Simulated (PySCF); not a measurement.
H₄OSi···NH₃ (SMILES O[SiH3].N)

```yaml
atoms:
  - { symbol: O, position_ang: [0.6750, 0.2121, -0.6399] }
  - { symbol: Si, position_ang: [-0.4827, -0.2657, 0.4059] }
  - { symbol: H, position_ang: [0.4446, 0.3073, -1.5921] }
  - { symbol: H, position_ang: [0.1309, -0.3151, 1.7563] }
  - { symbol: H, position_ang: [-1.6420, 0.6747, 0.4402] }
  - { symbol: H, position_ang: [-1.0243, -1.6176, 0.0766] }
  - { symbol: N, position_ang: [0.1456, 0.5177, -3.3697] }
  - { symbol: H, position_ang: [-0.6183, 1.1433, -3.5968] }
  - { symbol: H, position_ang: [0.9902, 0.9200, -3.7594] }
  - { symbol: H, position_ang: [-0.0235, -0.3558, -3.8545] }
```

Geometry: PBE0-D3(BJ)/def2-TZVPD.

The calculation used wB97M-D3(BJ)/def2-TZVPD, SCF density, gas phase in PySCF 2.14.0.

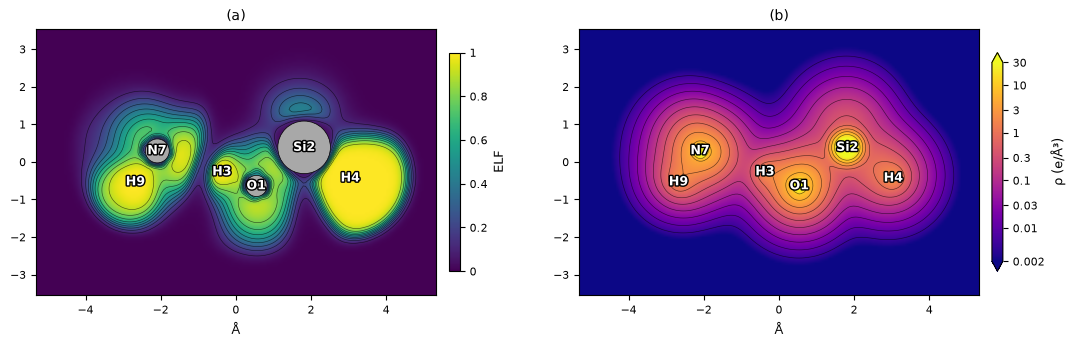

Figure 1. (a) electron localisation function; (b) total electron density on the plane of atoms Si2, O1 and H3. Grey discs cover the atomic cores in the ELF map.

Question: What does the map show?

Answer: The plane passes through O, Si, H and N nuclei.
N7···H3 (1.81 Å): the density falls to about 0.27 e/Å³ on the way; the ELF dips to about 0.15 between them; a closed-shell contact with the geometry of a hydrogen bond.
Si–O (1.63 Å): ρ at the midpoint is about 1.2 e/Å³; the ELF peaks at about 0.85 between the atoms; a polar covalent bond.
O–H (0.98 Å): ρ at the midpoint is about 3.7 e/Å³; the ELF climbs to about 1 towards the hydrogen, as it does in any bond to H; a covalent bond by its length.
N–H (1.01 Å): ρ at the midpoint is about 2.9 e/Å³; the ELF climbs to about 1 towards the hydrogen (an ordinary covalent bond to hydrogen).
Si–H (1.48 Å): ρ at the midpoint is about 0.81 e/Å³; the ELF climbs to about 1 towards the hydrogen.
The ELF also peaks beside O1, away from the bonds: lone-pair regions.

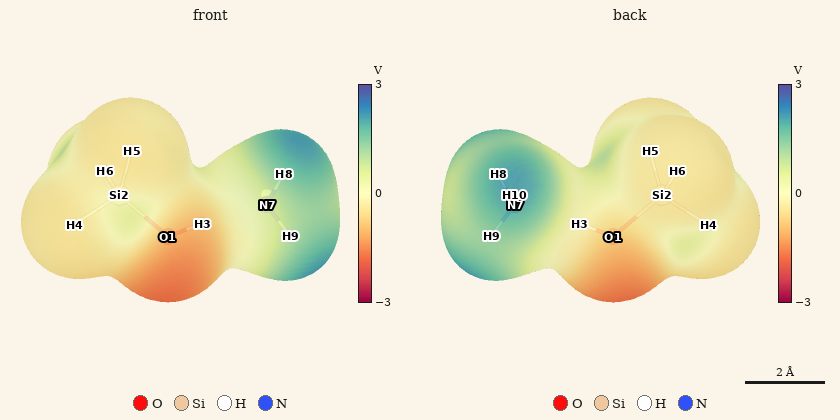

Figure 2. The molecular electrostatic potential painted on the density surface at 0.002 e/bohr³, seen from the front and from behind; red is negative and blue positive.

Question: Describe the electrostatic potential map.

Answer: The most negative region (about −1.7 V) lies over O1, the most positive (about +2.2 V) over H8, H9 and H10. O1 is a likely acceptor of a hydrogen bond.

Question: How polar is the complex by this calculation?

Answer: Its dipole moment is 4.10 D.

Timing: the PySCF run behind this (10 atoms in its input) took 53 s of wall time on one thread of Arm Neoverse N1, with a peak memory of 0.88 GiB. The host was shared with other jobs, which can slow a run.
